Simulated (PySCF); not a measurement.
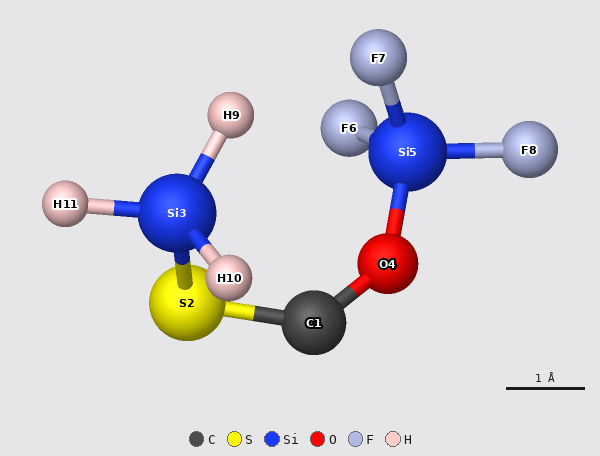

*The starting structure (ball-and-stick view, seen at a tilt; atoms are numbered from 1 in the order of the input).*

Bond lengths as drawn: C–O 1.34 Å, C–S 1.66 Å, F–Si 1.57 to 1.59 Å, H–Si 1.45 to 1.48 Å, O–Si 1.61 Å and S–Si 2.22 Å.

Geometry relaxation, with input and output: CH$_{3}$F$_{3}$OSSi$_{2}$

The run: geometry relaxation of CH$_{3}$F$_{3}$OSSi$_{2}$, multiplicity 3. Method and program: PBE0-D3(BJ)/def2-SVP geometry optimisation, gas phase (PySCF 2.14.0).

**The input**
```
{"job": {"xc": "PBE0", "basis": "def2-SVP", "d3": "d3bj", "grid": 2, "kind": "geom", "shake": 0.01}, "charge": 0, "multiplicity": 3}
C      1.114881    -0.628563    -1.024938
S      0.211206    -1.883459    -0.434406
Si     0.266202    -1.525276     1.754899
O      0.752229     0.620426    -1.364762
Si    -0.488230     1.643007    -1.341192
F     -1.749660     1.264343    -2.201770
F     -1.062065     1.896198     0.121883
F      0.124396     3.005610    -1.878507
H     -0.408044    -0.256651     1.998299
H      1.699449    -1.471481     2.106383
H     -0.427677    -2.692655     2.274409
```

The first line tells a small driver script what to run in PySCF; the rest is the geometry in Å.

Run on 1 CPU thread, shared host.

Launch command:
```bash
OMP_NUM_THREADS=1 python <driver script> task.json out
```

**What the program printed**
```
step   0  E = -1390.53629639  max force = 0.027845
step   1  E = -1390.54129938  max force = 0.007705
step   2  E = -1390.54183059  max force = 0.003522
step   3  E = -1390.54207698  max force = 0.003021
step   4  E = -1390.54228529  max force = 0.002921
step   5  E = -1390.54244169  max force = 0.002550
step   6  E = -1390.54233925  max force = 0.001057
step   7  E = -1390.54244128  max force = 0.000937
step   8  E = -1390.54248415  max force = 0.000931
step   9  E = -1390.54249247  max force = 0.000945
step  10  E = -1390.54251594  max force = 0.000912
step  11  E = -1390.54254022  max force = 0.000620
step  12  E = -1390.54254591  max force = 0.000283
optimisation converged
```

**Trajectory as extended XYZ (Å, eV, eV/Å), 13 frames, from step=0 to step=12**
```
11
Properties=species:S:1:pos:R:3:forces:R:3 step=0 energy=-37838.41994
C     1.1149   -0.6286   -1.0249    0.5358   1.4319  -0.5240
S     0.2112   -1.8835   -0.4344   -0.8018  -1.0289   0.5506
Si    0.2662   -1.5253    1.7549    0.4995  -0.0378  -1.0289
O     0.7522    0.6204   -1.3648    0.5102  -0.9147   0.0256
Si   -0.4882    1.6430   -1.3412    0.1038   0.8800   0.4314
F    -1.7497    1.2643   -2.2018   -0.3820  -0.4041  -0.5732
F    -1.0621    1.8962    0.1219    0.0911  -0.1133   0.2904
F     0.1244    3.0056   -1.8785   -0.0880   0.1597  -0.1047
H    -0.4080   -0.2566    1.9983   -0.3005   0.4921   0.2566
H     1.6994   -1.4715    2.1064    0.1620   0.0037   0.2362
H    -0.4277   -2.6927    2.2744   -0.3302  -0.4684   0.4400
11
Properties=species:S:1:pos:R:3:forces:R:3 step=1 energy=-37838.55607
C     1.0984   -0.6343   -1.0347    0.0507  -0.0672   0.0546
S     0.1122   -1.9098   -0.4546   -0.0498  -0.0382  -0.1578
Si    0.2527   -1.5310    1.6804   -0.0716   0.0041   0.2436
O     0.7736    0.5992   -1.3951    0.1523   0.2579  -0.0837
Si   -0.4852    1.6326   -1.3366   -0.0761  -0.3962  -0.0695
F    -1.6587    1.0948   -2.2695   -0.0467   0.1326   0.1281
F    -1.0198    1.7770    0.1585   -0.0411   0.0704  -0.1223
F     0.0058    3.0378   -1.8818    0.0213   0.0232   0.0610
H    -0.4279   -0.2470    2.0088    0.0435   0.0243  -0.0147
H     1.6839   -1.4884    2.0897    0.0016   0.0006  -0.0255
H    -0.4587   -2.6625    2.3439    0.0160  -0.0114  -0.0137
11
Properties=species:S:1:pos:R:3:forces:R:3 step=2 energy=-37838.57053
C     1.0937   -0.6057   -1.0010   -0.0456  -0.0797   0.0348
S     0.0714   -1.8597   -0.4325   -0.0038  -0.0182  -0.0362
Si    0.2725   -1.5531    1.7200   -0.0379   0.0158   0.0868
O     0.7826    0.6271   -1.3825    0.1178   0.1811  -0.0665
Si   -0.5015    1.6310   -1.3820   -0.0840  -0.1544   0.0001
F    -1.6384    1.1153   -2.3685    0.0118   0.0155   0.0507
F    -1.1203    1.7704    0.0787   -0.0206  -0.0049  -0.0163
F     0.0022    3.0516   -1.8736    0.0407   0.0384  -0.0186
H    -0.3152   -0.2377    2.0984    0.0158   0.0182  -0.0151
H     1.7145   -1.6058    2.0873   -0.0010  -0.0091  -0.0072
H    -0.4850   -2.6651    2.3646    0.0067  -0.0028  -0.0125
11
Properties=species:S:1:pos:R:3:forces:R:3 step=3 energy=-37838.57723
C     1.1162   -0.5945   -0.9934   -0.1127  -0.0602   0.0227
S     0.0642   -1.8282   -0.4320    0.0233  -0.0191   0.0321
Si    0.2647   -1.5326    1.7288   -0.0011   0.0179  -0.0211
O     0.8151    0.6410   -1.3828    0.1553   0.0821  -0.0543
Si   -0.5002    1.6030   -1.3894   -0.0852   0.0327   0.0233
F    -1.6236    1.0749   -2.3821    0.0177  -0.0332  -0.0217
F    -1.1420    1.7200    0.0626   -0.0042  -0.0174   0.0458
F    -0.0237    3.0413   -1.8608    0.0146   0.0084  -0.0253
H    -0.2464   -0.1835    2.1003    0.0012  -0.0062  -0.0107
H     1.7019   -1.6647    2.0943   -0.0033  -0.0098   0.0107
H    -0.5500   -2.6084    2.3635   -0.0056   0.0047  -0.0015
11
Properties=species:S:1:pos:R:3:forces:R:3 step=4 energy=-37838.58290
C     1.1387   -0.5853   -0.9918   -0.1170  -0.0243   0.0005
S     0.0611   -1.8005   -0.4363    0.0364   0.0018   0.0548
Si    0.2514   -1.5042    1.7289    0.0285   0.0026  -0.0824
O     0.8569    0.6573   -1.3847    0.1502  -0.0312  -0.0139
Si   -0.4932    1.5724   -1.3873   -0.0835   0.1319   0.0339
F    -1.6002    1.0158   -2.3816    0.0202  -0.0394  -0.0548
F    -1.1437    1.6580    0.0637    0.0126  -0.0104   0.0461
F    -0.0593    3.0292   -1.8472   -0.0181  -0.0228  -0.0073
H    -0.1802   -0.1235    2.0812   -0.0110  -0.0089  -0.0015
H     1.6747   -1.7202    2.1089   -0.0056  -0.0075   0.0179
H    -0.6298   -2.5307    2.3551   -0.0128   0.0081   0.0067
11
Properties=species:S:1:pos:R:3:forces:R:3 step=5 energy=-37838.58716
C     1.1506   -0.5794   -0.9942   -0.0550   0.0080  -0.0376
S     0.0440   -1.7692   -0.4411    0.0357   0.0127   0.0491
Si    0.2432   -1.4723    1.7235    0.0293  -0.0149  -0.0871
O     0.9020    0.6772   -1.3756    0.0746  -0.0851   0.0377
Si   -0.4864    1.5409   -1.3803   -0.0588   0.1311   0.0255
F    -1.5495    0.9613   -2.4085    0.0148  -0.0156  -0.0386
F    -1.1649    1.5643    0.0613    0.0223   0.0010   0.0133
F    -0.1026    3.0242   -1.7994   -0.0307  -0.0412   0.0126
H    -0.0829   -0.0592    2.0558   -0.0131  -0.0032   0.0036
H     1.6419   -1.7958    2.1186   -0.0059  -0.0026   0.0116
H    -0.7188   -2.4239    2.3489   -0.0133   0.0099   0.0099
11
Properties=species:S:1:pos:R:3:forces:R:3 step=6 energy=-37838.58437
C     1.1663   -0.5986   -1.0294    0.0112   0.0211  -0.0346
S     0.0543   -1.7783   -0.4685    0.0097   0.0067   0.0128
Si    0.2304   -1.4301    1.6875    0.0208  -0.0224  -0.0071
O     0.9337    0.6732   -1.3737   -0.0242  -0.0426   0.0544
Si   -0.4775    1.5070   -1.3388    0.0012   0.0509  -0.0271
F    -1.5273    0.9324   -2.3836   -0.0041   0.0042  -0.0044
F    -1.1435    1.4635    0.1086   -0.0002   0.0211  -0.0265
F    -0.1364    3.0122   -1.7106   -0.0078  -0.0246   0.0114
H    -0.0478    0.0037    1.9691    0.0037  -0.0185   0.0133
H     1.6060   -1.7958    2.1242   -0.0005  -0.0031   0.0030
H    -0.7816   -2.3208    2.3241   -0.0098   0.0072   0.0048
11
Properties=species:S:1:pos:R:3:forces:R:3 step=7 energy=-37838.58715
C     1.1573   -0.5925   -1.0149   -0.0161   0.0137  -0.0354
S     0.0512   -1.7796   -0.4578    0.0159   0.0017   0.0198
Si    0.2366   -1.4525    1.7008    0.0161  -0.0136  -0.0239
O     0.9151    0.6713   -1.3765    0.0143  -0.0320   0.0412
Si   -0.4814    1.5267   -1.3548   -0.0166   0.0482  -0.0075
F    -1.5424    0.9514   -2.3881    0.0046   0.0001  -0.0108
F    -1.1462    1.5185    0.0935    0.0060   0.0101  -0.0099
F    -0.1172    3.0198   -1.7529   -0.0133  -0.0198   0.0130
H    -0.0814   -0.0314    2.0059   -0.0005  -0.0108   0.0063
H     1.6270   -1.7822    2.1187   -0.0015  -0.0038   0.0031
H    -0.7422   -2.3811    2.3351   -0.0090   0.0063   0.0040
11
Properties=species:S:1:pos:R:3:forces:R:3 step=8 energy=-37838.58831
C     1.1458   -0.5894   -1.0097    0.0022   0.0126  -0.0442
S     0.0421   -1.7779   -0.4518    0.0082   0.0009   0.0069
Si    0.2456   -1.4659    1.7057    0.0017  -0.0079  -0.0033
O     0.9068    0.6756   -1.3675   -0.0175   0.0004   0.0479
Si   -0.4864    1.5386   -1.3617    0.0050  -0.0163  -0.0115
F    -1.5312    0.9695   -2.4152   -0.0044   0.0031   0.0114
F    -1.1711    1.5275    0.0771    0.0063   0.0014  -0.0104
F    -0.1128    3.0313   -1.7491   -0.0013   0.0048   0.0056
H    -0.0663   -0.0463    2.0233    0.0017   0.0023   0.0001
H     1.6371   -1.8027    2.1142    0.0007  -0.0038  -0.0013
H    -0.7334   -2.3921    2.3438   -0.0027   0.0026  -0.0012
11
Properties=species:S:1:pos:R:3:forces:R:3 step=9 energy=-37838.58854
C     1.1442   -0.5864   -1.0173    0.0158   0.0056  -0.0433
S     0.0398   -1.7732   -0.4577    0.0036  -0.0043  -0.0001
Si    0.2521   -1.4656    1.6988   -0.0055  -0.0025   0.0138
O     0.9093    0.6842   -1.3574   -0.0355   0.0213   0.0486
Si   -0.4913    1.5370   -1.3543    0.0196  -0.0371  -0.0203
F    -1.5198    0.9720   -2.4259   -0.0149   0.0055   0.0176
F    -1.1892    1.5016    0.0775    0.0014   0.0006  -0.0058
F    -0.1270    3.0376   -1.7181    0.0061   0.0094  -0.0022
H    -0.0293   -0.0393    2.0149    0.0059   0.0042  -0.0015
H     1.6356   -1.8322    2.1091    0.0018  -0.0030  -0.0028
H    -0.7480   -2.3674    2.3394    0.0018   0.0002  -0.0039
11
Properties=species:S:1:pos:R:3:forces:R:3 step=10 energy=-37838.58918
C     1.1459   -0.5766   -1.0344    0.0140  -0.0123  -0.0253
S     0.0530   -1.7728   -0.4720   -0.0044  -0.0069  -0.0110
Si    0.2677   -1.4719    1.6849   -0.0106   0.0089   0.0315
O     0.9030    0.7000   -1.3424   -0.0363   0.0440   0.0329
Si   -0.5059    1.5395   -1.3386    0.0298  -0.0469  -0.0330
F    -1.5256    0.9758   -2.4194   -0.0137   0.0054   0.0181
F    -1.2083    1.4838    0.0896   -0.0114  -0.0034   0.0156
F    -0.1535    3.0468   -1.6846    0.0118   0.0164  -0.0120
H     0.0202   -0.0388    1.9992    0.0106   0.0030  -0.0059
H     1.6392   -1.8730    2.1032    0.0026  -0.0029  -0.0027
H    -0.7593   -2.3446    2.3235    0.0076  -0.0054  -0.0082
11
Properties=species:S:1:pos:R:3:forces:R:3 step=11 energy=-37838.58984
C     1.1480   -0.5616   -1.0514   -0.0003  -0.0217  -0.0065
S     0.0706   -1.7714   -0.4876   -0.0054  -0.0033  -0.0090
Si    0.2873   -1.4812    1.6715   -0.0061   0.0119   0.0184
O     0.8925    0.7201   -1.3252   -0.0090   0.0319   0.0136
Si   -0.5248    1.5435   -1.3224    0.0152  -0.0141  -0.0233
F    -1.5416    0.9751   -2.4032   -0.0067   0.0012   0.0078
F    -1.2277    1.4767    0.1051   -0.0102  -0.0039   0.0216
F    -0.1840    3.0552   -1.6627    0.0048   0.0058  -0.0097
H     0.0750   -0.0423    1.9856    0.0084   0.0003  -0.0063
H     1.6460   -1.9176    2.0962    0.0016  -0.0014  -0.0013
H    -0.7649   -2.3283    2.3031    0.0077  -0.0067  -0.0052
11
Properties=species:S:1:pos:R:3:forces:R:3 step=12 energy=-37838.58999
C     1.1465   -0.5509   -1.0649   -0.0065  -0.0146   0.0010
S     0.0814   -1.7713   -0.5005   -0.0060   0.0011  -0.0045
Si    0.3036   -1.4882    1.6599   -0.0014   0.0055   0.0030
O     0.8832    0.7352   -1.3104    0.0097   0.0104   0.0028
Si   -0.5399    1.5473   -1.3079   -0.0023   0.0039  -0.0064
F    -1.5560    0.9735   -2.3864   -0.0020  -0.0011   0.0013
F    -1.2415    1.4743    0.1204   -0.0006  -0.0001   0.0083
F    -0.2078    3.0612   -1.6480   -0.0014  -0.0011  -0.0022
H     0.1151   -0.0458    1.9724    0.0036   0.0001  -0.0023
H     1.6543   -1.9471    2.0868    0.0021  -0.0002  -0.0017
H    -0.7626   -2.3201    2.2877    0.0048  -0.0039   0.0005
```

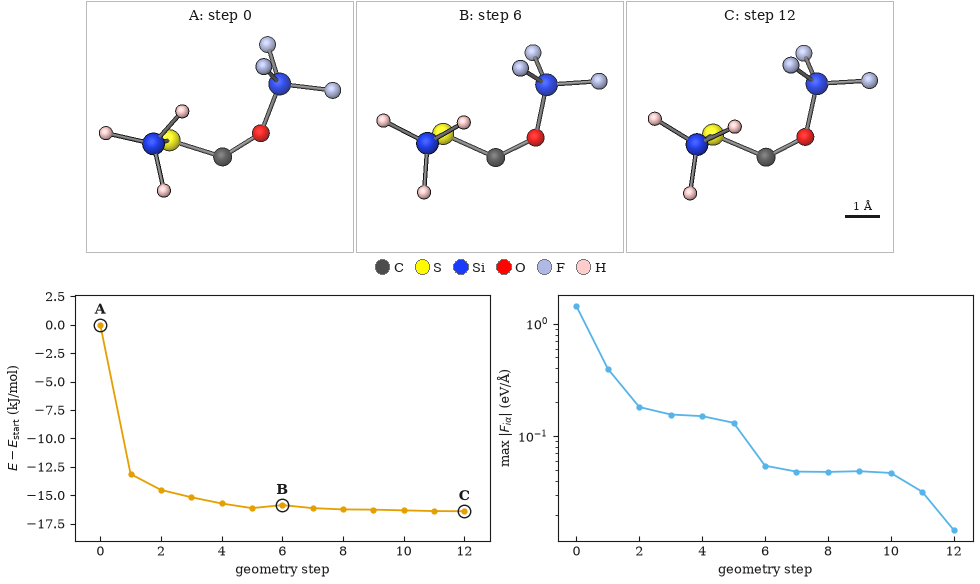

*Frames of the relaxation (ball-and-stick view, seen at a tilt) above the curves, on which the letters mark them (steps are counted from 0).*

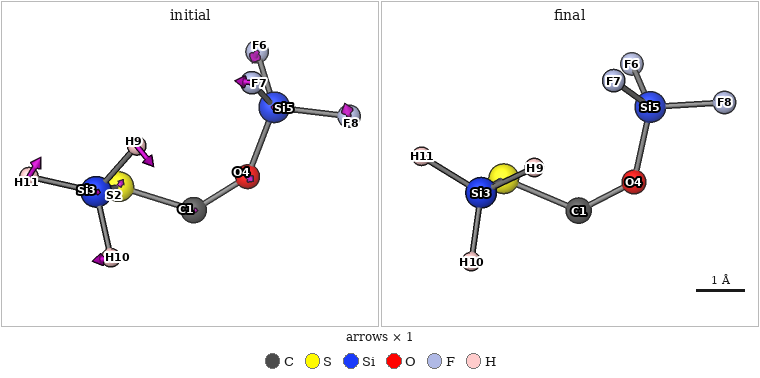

*Before (left) and after (right) the relaxation, at one scale (ball-and-stick view, seen at a tilt). The pink arrows give the displacements, at true length.*

The largest move after the best rigid fit is that of H9, 0.60 Å. Largest moves by element: H 0.60 Å, F 0.41 Å, O 0.20 Å, S 0.20 Å, Si 0.12 Å, C 0.10 Å. Among the contacts that change: C1–S2 1.655 → 1.715 Å, Si3–H11 1.454 → 1.491 Å, Si3–H9 1.457 → 1.488 Å, O4–Si5 1.608 → 1.639 Å. Among the angles that change: C1–O4–Si5 142.7° → 130.4°, O4–Si5–F6 117.2° → 112.0°, S2–Si3–H10 105.4° → 109.6°. The energy falls by 16.4 kJ/mol in 12 geometry steps. Largest force component: 1.4 eV/Å at the start, 0.015 eV/Å at the end. (Atoms are counted from 1 in the order of the input.)

**Summary**

| quantity | value |
| --- | --- |
| outcome | converged |
| total energy | −1390.542546 hartree |
| ⟨S²⟩ | 2.008 |
| dipole moment | 1.73 D |
| point group | C1 |
| wall time | 2.7 min |
| peak memory | 0.74 GiB |

Hardware: one thread of AMD EPYC 9R45. The machine was shared with other jobs.
